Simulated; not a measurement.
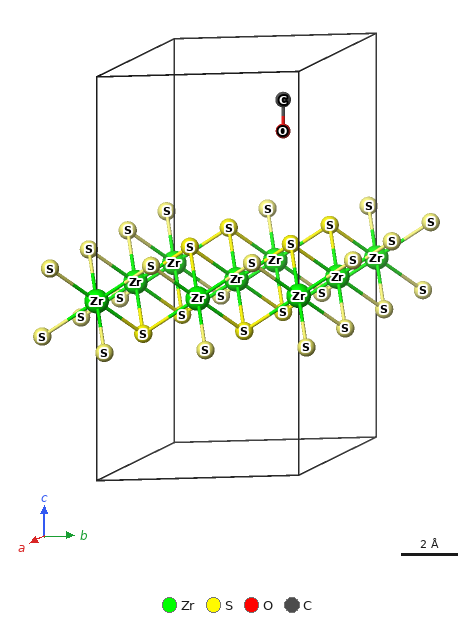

The input geometry (ball-and-stick view of the cell of the calculation, with the vacuum cut short, seen slightly off an axis; neighbours outside the cell are drawn fainter). An atom can appear more than once, as a periodic image.

# Single-point calculation, with input and output: Zr₄CS₈O (part 1 of 2)

Zr₄CS₈O (slab, 14 atoms in the cell), computed with DFT PBE+D3(BJ), scalar-relativistic, plane waves, PAW, PAW set soft_1, no spin polarisation.

Figures and captions count atoms from 1; the log counts them from 0 in places.

## The input
```yaml
crystal:
  lattice:
    - [7.2984887058, 0.0, 0.0]
    - [-3.6492443529, 6.3206766285, 0.0]
    - [0.0, 0.0, 21.7673080065]
  atoms:
    - { symbol: Zr, position: [0.0, 0.0, 0.2507730401] }
    - { symbol: Zr, position: [0.0, 0.5, 0.2507730401] }
    - { symbol: Zr, position: [0.5, 0.0, 0.2507730401] }
    - { symbol: Zr, position: [0.5, 0.5, 0.2507730401] }
    - { symbol: S, position: [0.1666666667, 0.3333333333, 0.3177842664] }
    - { symbol: S, position: [0.1666666667, 0.8333333333, 0.3177842664] }
    - { symbol: S, position: [0.6666666667, 0.3333333333, 0.3177842664] }
    - { symbol: S, position: [0.6666666667, 0.8333333333, 0.3177842664] }
    - { symbol: S, position: [0.3333333333, 0.1666666667, 0.1837618138] }
    - { symbol: S, position: [0.3333333333, 0.6666666667, 0.1837618138] }
    - { symbol: S, position: [0.8333333333, 0.1666666667, 0.1837618138] }
    - { symbol: S, position: [0.8333333333, 0.6666666667, 0.1837618138] }
    - { symbol: O, position: [0.3333333333, 0.6666666667, 0.4877639441] }
    - { symbol: C, position: [0.3333333333, 0.6666666667, 0.5405954656] }
basis:
  ecutwfc: 420
kpoints:
  mp_grid: { grid: [6, 6, 1] }
hamiltonian:
  xc: pbe
  pseudopotentials: { kind: paw, paw: { folder: soft_1 } }
  dispersion: d3bj
scf:
  occupations: { method: gaussian, width: 0.05 }
output:
  forces: true
  eigenvalues: true
  write_density: true
  write_potential: true
  elf: true
  volumetric_format: npy
efield:
  axis: 3
  dipole_correction: true
  ramp_width: 0.04
```

Launch command:
```bash
dft run input.yaml --threads 1 --pin off --max-ram 3072MiB --backend cpu --events-out ev --progress --plain --runs-dir out
```

## Log
```
Engine: dft, aarch64-unknown-linux-gnu
Pseudopotentials: kind: paw
Pseudopotential: Zr, paw, valence charge 12, recommended cutoff 420 eV (normal), [file]
Pseudopotential: S, paw, valence charge 6, recommended cutoff 420 eV (normal), [file]
Pseudopotential: O, paw, valence charge 6, recommended cutoff 420 eV (normal), [file]
Pseudopotential: C, paw, valence charge 4, recommended cutoff 420 eV (normal), [file]
Functional definition: PBE
  parameter kappa = 0.804
  parameter beta = 0.06672455060314922
  exchange = pbe_x(kappa = kappa, mu = beta*pi^2/3)
  correlation = pbe_c(beta = beta)
Crystal: 14 atoms, lattice volume = 1004.156 Å³
Basis set: ecut = 420 eV, 19585 PW (Γ), exchange–correlation on 100×100×300 points (8 copies of the dense FFT grid, shifted against one another)
Bands: 67, of which v1, the nominal top of the filled ones, is band 53 counted from 1 (52 counted from 0)
Symmetry: 6 space group operations
Space group: P3m1 (ITA 156), of the structure as read, at distance tolerance 1.0e-4 Å
k-points: 7 of 36 (time reversal used)
Non-local potential: Zr, projectors of the file, l = 0: 3, l = 1: 2, l = 2: 2, l = 3: 1
Non-local potential: S, projectors of the file, l = 0: 2, l = 1: 2, l = 2: 1
Non-local potential: O, projectors of the file, l = 0: 2, l = 1: 2, l = 2: 1
Non-local potential: C, projectors of the file, l = 0: 2, l = 1: 2, l = 2: 1
PAW form: soft (Blöchl's): semilocal exchange-correlation on the pseudo side does not see the compensation charge
PAW one-centre angular grid: Zr, 590 points (default); XC on 64 Gauss nodes
PAW one-centre angular grid: S, 110 points (default); XC on 64 Gauss nodes
PAW one-centre angular grid: O, 110 points (default); XC on 64 Gauss nodes
PAW one-centre angular grid: C, 110 points (default); XC on 64 Gauss nodes
Initial wavefunctions: pseudopotential atomic-orbital guess
Functional: x = pbe(κ = 0.804, μ = 0.2195149727645171), c = pbe(β = 0.06672455060314922)
SCF iter   1: F=—  HF=-24794.337682 eV  |F-HF|=—  |Δ(HF+E_count)|=         —  Δρ=3.26e-2  dr2=1.38e1  ethr=3.10e-3  p=-0.000 e·Å  D=-2.64e-8 V/Å  ΔV_dip=0.00 eV  dr2_dipole=1.57e-3  V_vac-E_F(+/−)=7.16/7.16 eV  ⟨swp⟩=7.4  Hψ=2133  notcnv=0
efield: sawtooth ramp at fractional position 0.8422 (placed from the atoms, in the widest stretch of the axis that holds none; the zero of the levels goes with the place), width 0.0400; the density the first Hamiltonian is built on has a dipole p = -0.000 e·Å; the dipole correction subtracts the counter field D = -2.64e-8 V/Å, which shifts the + side's vacuum level by +0.00 eV against the − side's; the planar-averaged density in the ramp window peaks in size at 9.4e-8 e/Å³
preconditioner: auto → Resta (q_TF=auto, 1.876 Å⁻¹)  ε∞=2.5  [insulator: Δε(μ)=1.992 eV  Ē_g=8.253 eV  σ=0.050 eV  W_gap=1.00  n_scr=108 (ndim 8)  ℏωp=9.9 eV  f_vac=0.640  D(μ)=0.00/eV (n_scr^D=0)  ε∞_Penn≈2.5  vacuum switching on, ρ_ref=4.9e-3 e/Å³]
SCF iter   2: F=—  HF=-24790.670333 eV  |F-HF|=—  |Δ(HF+E_count)|=    3.67e0  Δρ=1.45e-2  dr2=2.36e0  ethr=3.10e-3  p=0.058 e·Å  D=1.04e-2 V/Å  ΔV_dip=-0.23 eV  dr2_dipole=8.86e-3  V_vac-E_F(+/−)=6.40/6.63 eV  ⟨swp⟩=3.4  Hψ=1066  notcnv=0  defer=57
SCF iter   3: F=—  HF=-24790.369707 eV  |F-HF|=—  |Δ(HF+E_count)|=   3.01e-1  Δρ=8.22e-3  dr2=6.62e-1  ethr=2.22e-3  p=-0.078 e·Å  D=-1.41e-2 V/Å  ΔV_dip=0.31 eV  dr2_dipole=7.63e-3  V_vac-E_F(+/−)=6.39/6.08 eV  ⟨swp⟩=3.0  Hψ=869  notcnv=0  defer=62
SCF iter   4: F=—  HF=-24790.282133 eV  |F-HF|=—  |Δ(HF+E_count)|=   8.76e-2  Δρ=3.40e-3  dr2=7.95e-2  ethr=6.24e-4  p=-0.006 e·Å  D=-1.02e-3 V/Å  ΔV_dip=0.02 eV  dr2_dipole=3.44e-3  V_vac-E_F(+/−)=6.04/6.01 eV  ⟨swp⟩=2.1  Hψ=843  notcnv=0  defer=61
SCF iter   5: F=—  HF=-24790.283853 eV  |F-HF|=—  |Δ(HF+E_count)|=   1.72e-3  Δρ=1.42e-3  dr2=3.99e-2  ethr=7.50e-5  p=-0.061 e·Å  D=-1.09e-2 V/Å  ΔV_dip=0.24 eV  dr2_dipole=5.77e-3  V_vac-E_F(+/−)=6.12/5.89 eV  ⟨swp⟩=2.0  Hψ=698  notcnv=0  defer=61
SCF iter   6: F=—  HF=-24790.279887 eV  |F-HF|=—  |Δ(HF+E_count)|=   3.97e-3  Δρ=3.85e-4  dr2=4.84e-3  ethr=3.76e-5  p=-0.023 e·Å  D=-4.13e-3 V/Å  ΔV_dip=0.09 eV  dr2_dipole=6.89e-4  V_vac-E_F(+/−)=5.99/5.90 eV  ⟨swp⟩=2.0  Hψ=695  notcnv=0  defer=61
SCF iter   7: F=—  HF=-24790.279442 eV  |F-HF|=—  |Δ(HF+E_count)|=   4.45e-4  Δρ=2.09e-4  dr2=3.35e-4  ethr=4.57e-6  p=-0.030 e·Å  D=-5.48e-3 V/Å  ΔV_dip=0.12 eV  dr2_dipole=3.73e-8  V_vac-E_F(+/−)=5.99/5.87 eV  ⟨swp⟩=2.0  Hψ=590  notcnv=0  defer=61
SCF iter   8: F=—  HF=-24790.279541 eV  |F-HF|=—  |Δ(HF+E_count)|=   9.83e-5  Δρ=4.91e-5  dr2=3.63e-5  ethr=3.16e-7  p=-0.031 e·Å  D=-5.61e-3 V/Å  ΔV_dip=0.12 eV  dr2_dipole=1.96e-6  V_vac-E_F(+/−)=5.98/5.85 eV  ⟨swp⟩=2.0  Hψ=666  notcnv=0  defer=61
SCF iter   9: F=—  HF=-24790.279285 eV  |F-HF|=—  |Δ(HF+E_count)|=   2.55e-4  Δρ=8.06e-6  dr2=8.25e-7  ethr=3.43e-8  p=-0.030 e·Å  D=-5.43e-3 V/Å  ΔV_dip=0.12 eV  dr2_dipole=6.81e-8  V_vac-E_F(+/−)=5.97/5.85 eV  ⟨swp⟩=2.0  Hψ=594  notcnv=0  defer=61
SCF iter  10: F=—  HF=-24790.279286 eV  |F-HF|=—  |Δ(HF+E_count)|=   5.98e-8  Δρ=2.86e-6  dr2=1.64e-7  ethr=7.78e-10  p=-0.030 e·Å  D=-5.39e-3 V/Å  ΔV_dip=0.12 eV  dr2_dipole=2.97e-9  V_vac-E_F(+/−)=5.97/5.85 eV  ⟨swp⟩=3.0  Hψ=1030  notcnv=0  defer=61
SCF iter  11: F=-24790.279286 eV  HF=-24790.279286 eV  |F-HF|=1.43e-8  |Δ(HF+E_count)|=   2.42e-8  Δρ=1.17e-6  dr2=2.23e-8  ethr=9.43e-11  p=-0.030 e·Å  D=-5.39e-3 V/Å  ΔV_dip=0.12 eV  dr2_dipole=6.28e-12  V_vac-E_F(+/−)=5.97/5.85 eV  ⟨swp⟩=21.1  Hψ=4373  notcnv=0
SCF 1 converged in 11 iterations: F = -24790.279286 eV  dr2 = 2.23e-8
  greatest PAW one-centre occupation: 0.997 electrons in one spin orbital (limit 2), on the Zr atom at site 0 (counted from 0), in its partial waves of l = 0
```

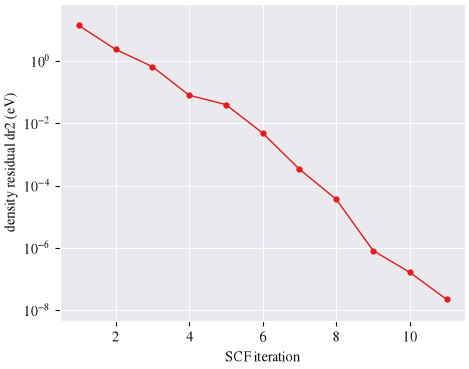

Convergence of the self-consistent field: density residual dr2 against the SCF iteration. The residual falls at every step.

```
WARN: The output density's exchange-correlation potential varies sharply where the density is thin. Do not read a vacuum level from v_tot or v_xc, or from such a field of the output density. On a cell that repeats whose density bears no net charge and no dipole along the vacuum's axis use v_es (v_loc + v_h of the components); under efield.dipole_correction with no amplitude use v_es + v_field, which holds any external_charges[].barrier, or the levels of the report's work_function block, which leave it out; under a non-zero efield.amplitude the vacuum is tilted and has no level; on a cell that repeats and bears such a dipole with no correction it is tilted too, and efield.dipole_correction with no amplitude gives each side of its ramp a level where efield: is served; in a cell that repeats whose density bears a net charge (total_charge, or a fill off its count) it is curved and has none; of a slab under crystal.periodic whose density bears no net charge use v_es, which has a level on each side, short of where the two are joined; of another it falls or rises all the way out and has none; of a slab beside external_charges read slab_vacuum_level instead, which it has where they leave it neutral. The grid or the basis barely resolves most such structure, and the values can differ between equally converged runs; as a rule a tighter scf.convergence.dr2_threshold does not remove it. Where the density itself ripples (under the LDA too) a higher basis.ecutwfc lessens it. The files hold the spikes' plane waves up to the density's cutoff. Files: v_tot_of_output_density and the like, and their columns of v_z.tsv (output.write_potential); v_xc_of_output_density and the like, and their columns of v_comp_z.tsv (output.write_potential_components). Measured: with its Gaussian average of σ = 0.25 Å subtracted twice, the exchange-correlation potential is over 0.1 eV at 2421 of the grid points where the equally averaged density (valence and model cores) is under 1e-3 e/Å³, and 0.657 eV at the most among them, at an averaged density of 8.4e-4 e/Å³. The input density's (outcome.potential() and, of a run that writes arrays, v_tot and v_xc) is over 0.1 eV, so measured, at 2430 points of its own thin density, 0.657 eV at the most. See output.write_potential in the manual, Limitations
SCF converged after 11 iterations
Free energy (F): -24790.279286 eV
Harris-Foulkes:  -24790.279286 eV  (|F-HF|=1.43e-8)
Internal energy: -24790.279286 eV  (E = F + TS)
E sigma→0 (E₀):  -24790.279286 eV
Fermi energy:    -2.047418 eV
Dipole field:    D = -0.005392 V/Å  (p = -0.029920 e·Å, saw-weighted, corrected)
Work function:   Φ+ = 5.9694 eV   Φ− = 5.8520 eV
Levels:          The Fermi level and band energies are counted from a zero that moves with the ramp; work functions are not
--- Per-component energies (eV) ---
  E_band       = -1688.837559
  E_kinetic    = 2350.059725
  E_local      = -47260.958884  (includes V_loc(G=0)·N_el)
  E_nonlocal   = 645.136916
  E_hartree    = 22308.908149
  E_xc         = -1446.313097
  E_vxc        = -1537.889333  (∫ρ·V_xc dr)
  E_paw        = -16983.453402  (= ΣΔE_a)
  E_vpaw       = -501.913554  (= ΣTr[D̂ρ^β])
  E_aug_tail   = 0.000674  (compensation charges beyond the density's cutoff)
  E_efield     = 0.000081  (sawtooth field / dipole correction)
  E_vefield    = -1.082830  (∫n·V_field dr)
  E_ewald      = 15599.353788
  E_disp       = -3.013235  (pairwise vdW)
  E_smearing   = -0.000000  (= −TS)
  E_closure    = -0.000000  (closes the sum)
  Σ components = -24790.279286   (vs F -24790.279286, Δ=0.00e0)
```

Time and hardware: the PBE+D3(BJ) single point behind this (14 atoms in its input) took 53 s (wall time) on one thread of Arm Neoverse V2, with a peak memory of 1 GiB. The host was shared with other jobs. The program was a development build.
